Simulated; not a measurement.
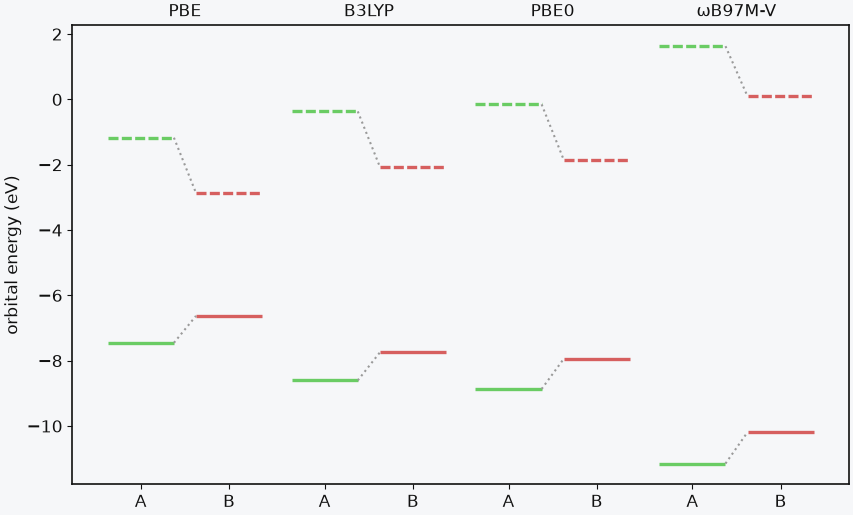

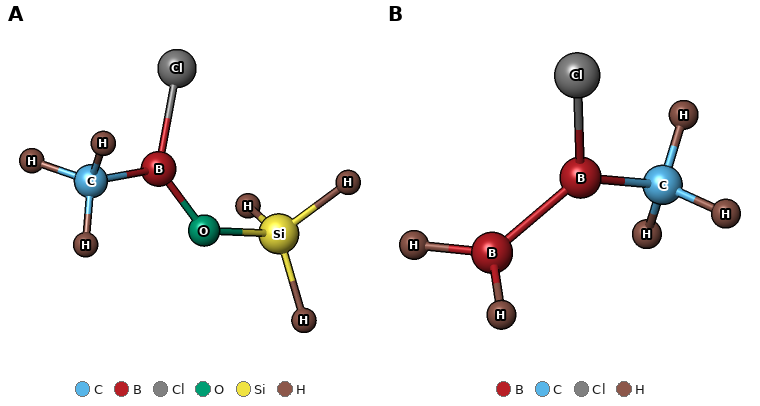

One change: A, CH₆BClOSi (SMILES CB(Cl)O[SiH3]), becomes B, CH₅B₂Cl (SMILES BB(C)Cl). SiH₃O (bound through O) on B is replaced by BH₂. HOMO (solid) and LUMO (dashed) computed in def2-TZVPP at PBE0-D4/def2-TZVP geometries, both minima by their frequencies, gas phase. Empty levels above zero depend strongly on the basis.

### What does the change do to HOMO and LUMO?

PBE: the HOMO rises by 0.82 eV, the LUMO falls by 1.69 eV, and the separation goes from 6.28 to 3.76 eV. B3LYP: the HOMO rises by 0.86 eV, the LUMO falls by 1.69 eV, and the separation goes from 8.24 to 5.69 eV. PBE0: the HOMO rises by 0.92 eV, the LUMO falls by 1.69 eV, and the separation goes from 8.71 to 6.10 eV. ωB97M-V: the HOMO rises by 0.96 eV, the LUMO falls by 1.54 eV, and the separation goes from 12.78 to 10.28 eV.

### Do the functionals agree on the effect?

They agree on the direction for both levels; the HOMO shift lies between 0.82 and 0.96 eV and the LUMO shift between −1.69 and −1.54 eV, while the separations themselves differ by up to 6.5 eV between functionals.

Note: one conformer of each flexible molecule.
